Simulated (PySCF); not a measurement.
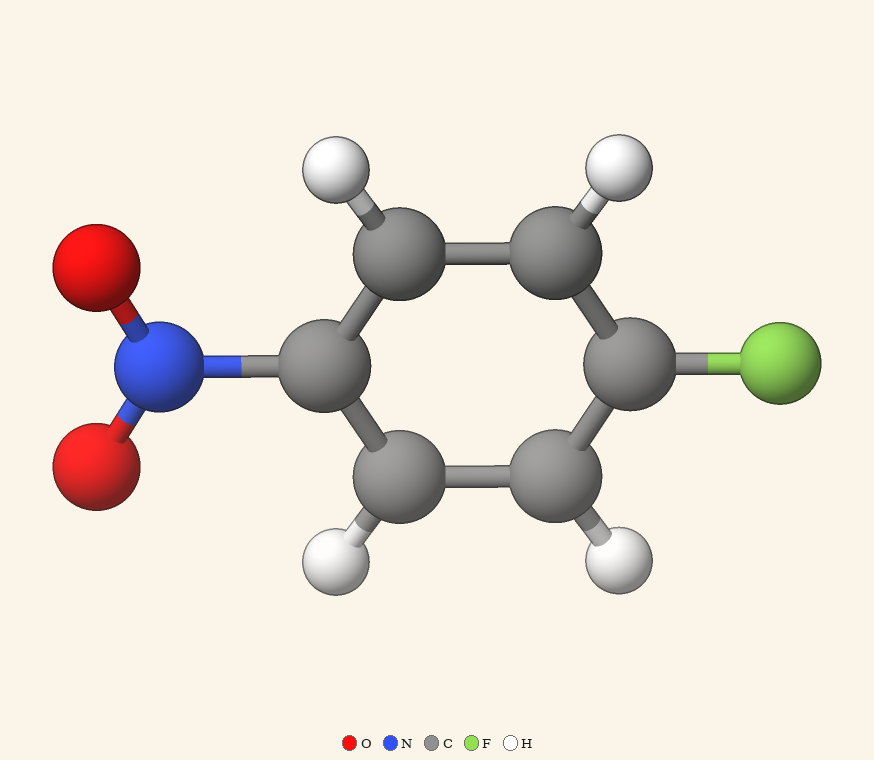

The computed structure is the end point of a PBE0-D3(BJ)/def2-TZVP optimisation. No frequency run is at hand to confirm it as a minimum.

Draw it as a skeletal formula.

SMILES: O=[N+]([O-])c1ccc(F)cc1

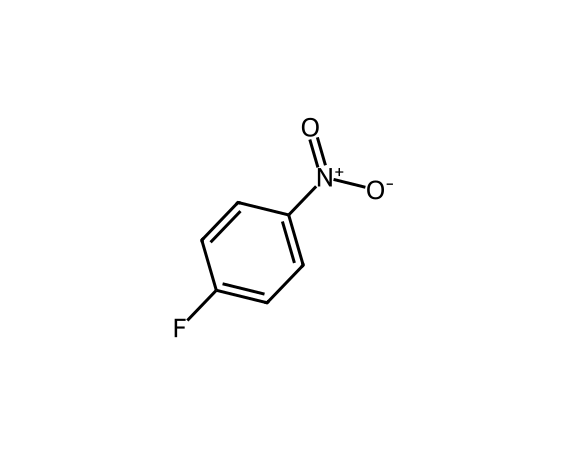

Time and hardware: the PBE0-D3(BJ)/def2-TZVP geometry optimisation behind this (14 atoms in its input) needed 3.8 min on 2 threads of AMD EPYC 9R45, with a peak memory of 2.5 GiB. The host was shared, so the time is rough.
